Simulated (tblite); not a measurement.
## Run report: C3H8Ge (charge +1), geometry relaxation (part 1 of 2)

- system: C3H8Ge, charge +1, multiplicity 2
- method: GFN2-xTB geometry optimisation, gas phase (tblite 0.8.0)

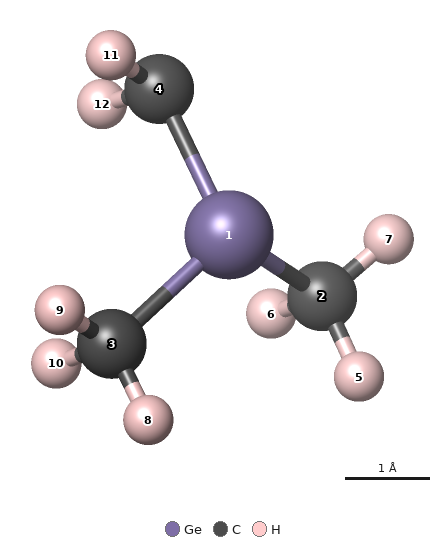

*The structure as given in the input (ball-and-stick view, seen at a tilt; atoms are numbered from 1 in the order of the input). Sticks mark near contacts.*

### Key numbers

| quantity | value |
| --- | --- |
| outcome | converged |
| total energy | −323.5390 eV |
| hardware | 1 CPU thread, shared host |
| peak memory | 0.73 GiB |

### Input file
```
{"job": {"kind": "relax", "xc": "GFN2-xTB", "basis": "xTB"}, "charge": 1, "multiplicity": 2}
Ge    -0.817000    -0.045600     0.050500
C     -1.479100    -1.336000    -1.319900
C     -1.279800    -0.660600     1.886500
C     -1.586400     1.780900    -0.298100
H     -1.048800    -2.331900    -1.099500
H     -2.562100    -1.430800    -1.273400
H     -1.179500    -1.031600    -2.309000
H     -0.829900    -1.607100     2.098800
H     -0.943300     0.048700     2.629700
H     -2.383600    -0.759800     1.990000
H     -1.199000     2.478800     0.432200
H     -2.674800     1.744100    -0.183800
```

The first line tells a small driver script what to run in tblite; the rest is the geometry in Å.

Launch command:
```bash
OMP_NUM_THREADS=1 python <driver script> task.json out
```

### What the program printed
```
step      E/eV     max force
  0    -322.47227    2.585
  1    -322.63863    2.126
  2    -322.90133    1.379
  3    -322.97117    1.099
  4    -323.04660    0.603
  5    -323.06945    0.578
  6    -323.10270    0.556
  7    -323.13246    0.749
  8    -323.17812    0.788
  9    -323.21594    0.623
 10    -323.24763    0.475
 11    -323.26445    0.443
 12    -323.27812    0.423
 13    -323.29363    0.500
 14    -323.31533    0.595
 15    -323.34152    0.508
 16    -323.38113    0.444
 17    -323.40346    0.441
 18    -323.42477    0.343
 19    -323.43400    0.291
 20    -323.44100    0.283
 21    -323.44654    0.205
 22    -323.45326    0.235
 23    -323.45971    0.245
 24    -323.46516    0.158
 25    -323.46946    0.225
 26    -323.47250    0.208
 27    -323.47493    0.107
 28    -323.47627    0.100
 29    -323.47780    0.127
 30    -323.47949    0.178
 31    -323.48170    0.167
 32    -323.48452    0.173
 33    -323.48828    0.153
 34    -323.49329    0.246
 35    -323.49973    0.389
 36    -323.50654    0.402
 37    -323.51142    0.258
 38    -323.51186    0.405
 39    -323.51645    0.171
 40    -323.51866    0.151
 41    -323.52227    0.189
 42    -323.52491    0.183
 43    -323.52744    0.207
 44    -323.53067    0.122
 45    -323.53063    0.307
 46    -323.53414    0.120
 47    -323.53487    0.078
 48    -323.53562    0.112
 49    -323.53606    0.055
 50    -323.53640    0.036
 51    -323.53648    0.033
 52    -323.53668    0.054
 53    -323.53692    0.056
 54    -323.53709    0.041
 55    -323.53722    0.024
 56    -323.53731    0.023
 57    -323.53741    0.031
 58    -323.53755    0.033
 59    -323.53770    0.025
 60    -323.53779    0.021
 61    -323.53784    0.036
 62    -323.53789    0.023
 63    -323.53796    0.021
 64    -323.53807    0.013
 65    -323.53810    0.009
 66    -323.49082    0.817
 67    -323.52452    0.412
 68    -323.53568    0.235
 69    -323.53705    0.174
 70    -323.53860    0.055
 71    -323.53865    0.034
 72    -323.53869    0.013
 73    -323.53870    0.012
 74    -323.53873    0.014
 75    -323.53874    0.011
 76    -323.53875    0.014
 77    -323.53877    0.017
 78    -323.53879    0.017
 79    -323.53881    0.014
 80    -323.53883    0.015
 81    -323.53884    0.013
 82    -323.53885    0.014
 83    -323.53888    0.020
 84    -323.53892    0.025
 85    -323.53895    0.019
 86    -323.53897    0.011
 87    -323.53898    0.007
```

### Trajectory as extended XYZ (Å, eV, eV/Å), 18 of the 88 frames kept, from step=0 to step=87
```
12
Properties=species:S:1:pos:R:3:forces:R:3 step=0 energy=-322.47227
Ge   -0.8170   -0.0456    0.0505   -2.4290   0.5590  -0.6850
C    -1.4791   -1.3360   -1.3199    0.9360  -0.8940   0.2300
C    -1.2798   -0.6606    1.8865   -0.3450   0.2890   0.4820
C    -1.5864    1.7809   -0.2981    0.4460  -0.7660   1.2860
H    -1.0488   -2.3319   -1.0995   -0.1560   0.2930  -0.2300
H    -2.5621   -1.4308   -1.2734   -0.0120   0.3170   0.2240
H    -1.1795   -1.0316   -2.3090    0.0670   0.0600  -0.4090
H    -0.8299   -1.6071    2.0988    0.3060  -0.6680   0.0710
H    -0.9433    0.0487    2.6297    0.1100   0.2340   0.2680
H    -2.3836   -0.7598    1.9900    0.6170   0.1310  -0.4120
H    -1.1990    2.4788    0.4322    0.2620   0.5970  -0.3140
H    -2.6748    1.7441   -0.1838    0.1980  -0.1510  -0.5110
12
Properties=species:S:1:pos:R:3:forces:R:3 step=5 energy=-323.06945
Ge   -1.0870   -0.0675    0.0499    0.2520   0.1420   0.2220
C    -1.4447   -1.3752   -1.3507    0.1120  -0.2720   0.0760
C    -1.2529   -0.6636    1.9229   -0.2250  -0.0130   0.1030
C    -1.5840    1.7496   -0.1358   -0.0720  -0.1430   0.2080
H    -1.0315   -2.3629   -1.1171   -0.0350   0.1750  -0.1350
H    -2.5282   -1.4046   -1.2590   -0.2700  -0.2410  -0.2520
H    -1.1687   -1.0414   -2.3447    0.0760  -0.0270  -0.1200
H    -0.8088   -1.6379    2.0960    0.1000  -0.0540   0.0820
H    -0.9287    0.0731    2.6600    0.0450  -0.1190  -0.0970
H    -2.3478   -0.7508    1.9611    0.1240  -0.0910   0.2860
H    -1.1471    2.5777    0.3920    0.0980   0.1810  -0.0950
H    -2.6539    1.7529   -0.2707   -0.2050   0.4620  -0.2800
12
Properties=species:S:1:pos:R:3:forces:R:3 step=10 energy=-323.24763
Ge   -1.1195   -0.0667    0.0995   -0.4520  -0.1060  -0.0990
C    -1.4622   -1.3998   -1.3719   -0.1180   0.2220  -0.0710
C    -1.2600   -0.7041    1.9702    0.2040   0.0050  -0.1220
C    -1.6699    1.7626    0.0139   -0.0960   0.1600  -0.2090
H    -1.0098   -2.3652   -1.1589    0.0550  -0.0180   0.1510
H    -2.5570   -1.4946   -1.3608    0.1970  -0.0200  -0.0440
H    -1.1404   -1.0664   -2.3614   -0.0160   0.1030   0.1440
H    -0.7680   -1.6609    2.1316   -0.0360   0.0060   0.0510
H    -0.8941    0.0522    2.6606    0.0560  -0.0280   0.0870
H    -2.3408   -0.7971    2.0836   -0.0100  -0.1230   0.1570
H    -1.1075    2.6426    0.3145   -0.0730  -0.2600  -0.0110
H    -2.6542    1.9466   -0.4169    0.2890   0.0580  -0.0330
12
Properties=species:S:1:pos:R:3:forces:R:3 step=15 energy=-323.34152
Ge   -1.3198   -0.0839    0.1244    0.0600   0.2160   0.0870
C    -1.4774   -1.3863   -1.3837   -0.0730  -0.1360   0.0740
C    -1.2400   -0.7282    1.9855   -0.2610  -0.0940   0.3040
C    -1.7461    1.7928    0.0258    0.2290  -0.3650  -0.2700
H    -0.9846   -2.3312   -1.1305    0.0240   0.1900   0.0580
H    -2.5494   -1.5721   -1.4586   -0.1010  -0.0280  -0.0840
H    -1.1147   -1.0238   -2.3441    0.0480   0.1390   0.0760
H    -0.7420   -1.6773    2.1636    0.1660  -0.0530  -0.2430
H    -0.8470    0.0192    2.6749    0.0580   0.0910  -0.1130
H    -2.2983   -0.8747    2.2310    0.0030   0.0180   0.0730
H    -1.0814    2.6001    0.2751    0.2230  -0.0050   0.2940
H    -2.5826    2.1147   -0.5596   -0.3760   0.0270  -0.2560
12
Properties=species:S:1:pos:R:3:forces:R:3 step=20 energy=-323.44100
Ge   -1.4481   -0.0863    0.1501   -0.0120  -0.0130   0.1540
C    -1.5123   -1.3616   -1.3640    0.0110  -0.0570   0.0850
C    -1.2594   -0.7499    2.0261   -0.0850   0.0460  -0.0200
C    -1.7313    1.7823   -0.1234   -0.1000   0.0100   0.0350
H    -0.9612   -2.2555   -1.0673   -0.0100  -0.0330  -0.1000
H    -2.5559   -1.6233   -1.5358   -0.0510  -0.0410  -0.0400
H    -1.0969   -0.9378   -2.2775    0.0190   0.0300   0.0340
H    -0.6994   -1.6836    2.1078    0.0070   0.0890  -0.1780
H    -0.8045    0.0143    2.6597   -0.0490  -0.0250  -0.0510
H    -2.2842   -0.9337    2.3653    0.0890   0.0380   0.0550
H    -1.0563    2.4902    0.3373   -0.0730   0.0800   0.0150
H    -2.5737    2.1940   -0.6743    0.2540  -0.1240   0.0120
12
Properties=species:S:1:pos:R:3:forces:R:3 step=26 energy=-323.47250
Ge   -1.5434   -0.0928    0.1892    0.0470  -0.1330  -0.1530
C    -1.5362   -1.3633   -1.3434    0.0060   0.0430  -0.0200
C    -1.2798   -0.7467    2.0358    0.0190   0.0200   0.0080
C    -1.7370    1.7731   -0.1197    0.0220   0.0700   0.0320
H    -0.9527   -2.2456   -1.0771   -0.0470  -0.0110   0.0470
H    -2.5567   -1.6641   -1.5883    0.0250   0.0180   0.0330
H    -1.0881   -0.8881   -2.2173   -0.0460   0.0350   0.0100
H    -0.6780   -1.6547    2.0154   -0.0270  -0.0430   0.0340
H    -0.7935    0.0127    2.6450    0.0470   0.0670   0.0210
H    -2.2564   -0.9610    2.4708   -0.0140  -0.0680   0.0140
H    -1.0776    2.4794    0.3643   -0.0330   0.0360   0.0840
H    -2.4839    2.2004   -0.7708    0.0000  -0.0330  -0.1110
12
Properties=species:S:1:pos:R:3:forces:R:3 step=31 energy=-323.48170
Ge   -1.5310   -0.1030    0.1799   -0.0270   0.1330   0.0970
C    -1.5376   -1.3645   -1.3456   -0.0610   0.0240  -0.0310
C    -1.2798   -0.7392    2.0361    0.0140  -0.0560   0.0020
C    -1.7311    1.7751   -0.1083    0.0290  -0.0260  -0.0520
H    -0.9675   -2.2540   -1.0754    0.0270   0.0140  -0.0320
H    -2.5601   -1.6631   -1.5839    0.0000   0.0370   0.0080
H    -1.0987   -0.8705   -2.2133   -0.0010  -0.0760  -0.0290
H    -0.6849   -1.6523    2.0053    0.0550  -0.0010   0.0840
H    -0.7876    0.0270    2.6379   -0.0160  -0.0520  -0.0200
H    -2.2483   -0.9763    2.4827    0.0220   0.0530  -0.0360
H    -1.1078    2.4989    0.4035   -0.1180  -0.0540   0.0290
H    -2.4488    2.1712   -0.8149    0.0770   0.0020  -0.0210
12
Properties=species:S:1:pos:R:3:forces:R:3 step=36 energy=-323.50654
Ge   -1.5368   -0.0920    0.2025    0.0470  -0.3650  -0.1610
C    -1.5635   -1.3441   -1.3493    0.0510   0.0100   0.1080
C    -1.2591   -0.7571    2.0469    0.0020   0.0710  -0.0550
C    -1.7187    1.7778   -0.1232    0.0840  -0.0390   0.1910
H    -0.9964   -2.2415   -1.0884   -0.0110   0.0780  -0.0170
H    -2.5856   -1.6423   -1.5811   -0.0650   0.0470   0.0290
H    -1.1283   -0.8699   -2.2291    0.0030   0.0140   0.0150
H    -0.6540   -1.6636    2.0480    0.0540   0.0280  -0.0620
H    -0.7702    0.0334    2.6139    0.0240  -0.0190   0.1380
H    -2.2181   -0.9929    2.5067   -0.0670   0.0530   0.0190
H    -1.2784    2.5184    0.5361   -0.1150  -0.0320  -0.1080
H    -2.2742    2.1230   -0.9791   -0.0070   0.1560  -0.0970
12
Properties=species:S:1:pos:R:3:forces:R:3 step=41 energy=-323.52227
Ge   -1.5191   -0.1162    0.1987    0.0080   0.0280  -0.0130
C    -1.5718   -1.3417   -1.3506   -0.0240  -0.0070  -0.0350
C    -1.2505   -0.7546    2.0475    0.0060   0.0110   0.0520
C    -1.7157    1.7619   -0.1172   -0.0490   0.1100  -0.0790
H    -1.0065   -2.2393   -1.1010   -0.0030  -0.0590  -0.0210
H    -2.6046   -1.6231   -1.5693    0.0360   0.0210   0.0220
H    -1.1401   -0.8706   -2.2346   -0.0200   0.0240   0.0130
H    -0.6377   -1.6576    2.0539   -0.0170   0.0230  -0.0250
H    -0.7647    0.0308    2.6261    0.0170   0.0080   0.0640
H    -2.2142   -0.9840    2.5075    0.0190   0.0120  -0.0340
H    -1.3681    2.5267    0.5720   -0.0770  -0.1520  -0.0810
H    -2.1903    2.1169   -1.0290    0.1060  -0.0180   0.1380
12
Properties=species:S:1:pos:R:3:forces:R:3 step=46 energy=-323.53414
Ge   -1.4858   -0.1252    0.1989   -0.0080  -0.0310   0.0330
C    -1.5848   -1.3391   -1.3565    0.0360   0.0020   0.0490
C    -1.2284   -0.7425    2.0592    0.0080   0.0200   0.0050
C    -1.7119    1.7468   -0.1306   -0.0350  -0.0790  -0.0690
H    -1.0320   -2.2527   -1.1317   -0.0460  -0.0140  -0.0580
H    -2.6312   -1.5877   -1.5449    0.0300  -0.0250  -0.0110
H    -1.1687   -0.8608   -2.2443   -0.0140  -0.0010   0.0100
H    -0.6176   -1.6457    2.0658   -0.0140  -0.0220   0.0080
H    -0.7498    0.0296    2.6619    0.0100   0.0400  -0.0170
H    -2.2015   -0.9709    2.4980    0.0040  -0.0230  -0.0140
H    -1.5510    2.4919    0.6311    0.0140   0.0920   0.0760
H    -2.0206    2.1057   -1.1029    0.0150   0.0420  -0.0100
```

Timing: the GFN2-xTB geometry optimisation behind this (12 atoms in its input) needed 0.44 s of wall time on one thread of Arm Neoverse N1. The machine was shared with other jobs, which can slow a run.
